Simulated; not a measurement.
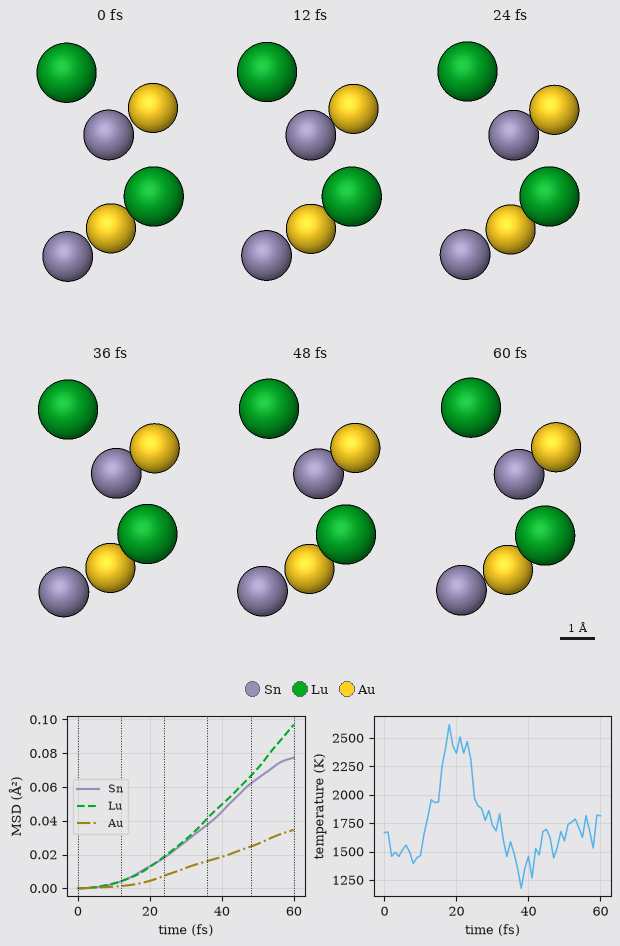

A Born-Oppenheimer molecular dynamics run of a slab of composition LuSnAu (6 atoms in the cell), 60 fs long. Frames and the history of the run. Style: spheres-only. Shown: the simulation cell, with the vacuum cut short, along the a axis.

Computed with an electronic-structure code, DFT, PAW plane waves, PBE. Run with plane-wave cutoff 420 eV; k-point mesh 4 × 4 × 1; Fermi-Dirac smearing 0.05 eV; Langevin thermostat (NVT); set temperature 2000 K; time step 1 fs.

> Describe the run.

In the second half of the run the atoms are, in the root-mean-square, this far from where they began (common drift taken out): Lu 0.25 Å, Sn 0.23 Å, Au 0.15 Å. The run lasts only 60 fs, too short to tell vibration from diffusion. The mean temperature in the second half is 1597 K (standard deviation 167 K). The potential energy is still drifting at the end, so the run hasn't reached equilibrium. The potential energy in the second half lies on average 137 meV per atom above the first frame.

The run took about 16 core-minutes on a shared host.
